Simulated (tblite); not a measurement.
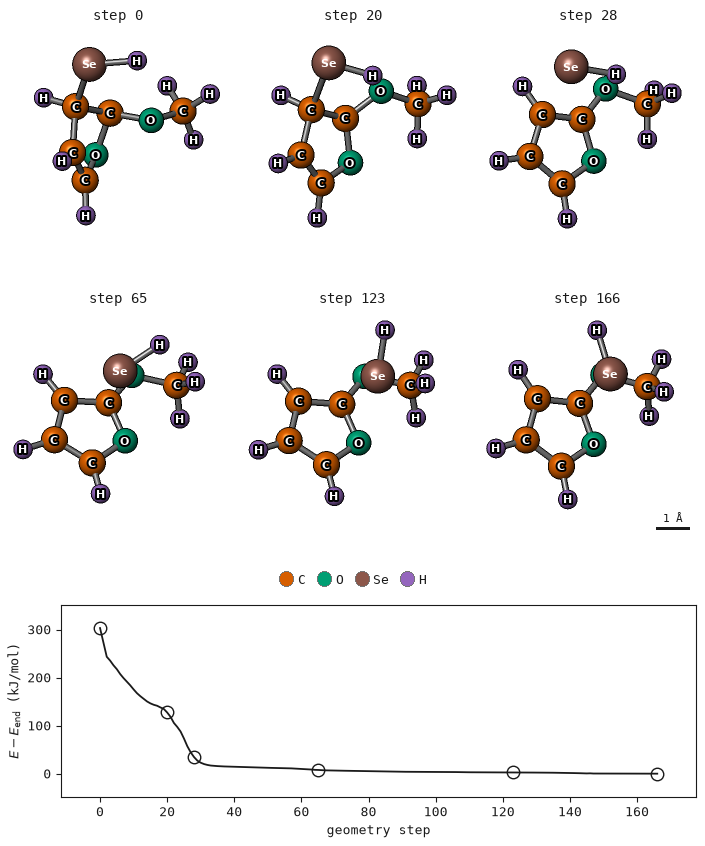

Frames of a relaxation of C5H7O2Se (multiplicity 2), marked on the history of the run. The picture is a ball-and-stick view, seen at a tilt.

Level of theory: GFN2-xTB geometry optimisation, gas phase (tblite 0.8.0). 

Question: Describe the path.

Answer: The largest move after the best rigid fit is that of the Se atom, 1.82 Å. By element the largest moves are Se 1.82 Å, O 1.40 Å, H 1.39 Å, C 0.60 Å. Among the contacts that change: C–Se 1.911 → 3.159 Å, C–Se 2.867 → 3.632 Å, C–C 1.525 → 1.383 Å, C–C 1.506 → 1.411 Å. Bonds break, among them: C–Se (1.91 → 3.16 Å). Bond angles that change, for instance: C–C–H 108.7° → 128.5°, C–C–H 109.8° → 126.2°, O–C–O 105.1° → 120.8°. Groups turn about C–O by about 160°. The energy falls by 303.0 kJ/mol in 166 geometry steps. From step 0 to 20: an O atom moves most (0.97 Å), energy −175.7 kJ/mol. From step 20 to 28: an H atom moves most (0.76 Å), energy −92.8 kJ/mol. From step 28 to 65: the Se atom moves most (0.94 Å), energy −26.8 kJ/mol. From step 65 to 123: the Se atom moves most (0.71 Å), energy −5.19 kJ/mol. From step 123 to 166: an H atom moves most (0.85 Å), energy −2.55 kJ/mol.

The GFN2-xTB geometry optimisation behind this (15 atoms in its input) took 1.9 s on one thread of Arm Neoverse N1, with a peak memory of 0.18 GiB. The host was shared, so the time is rough.
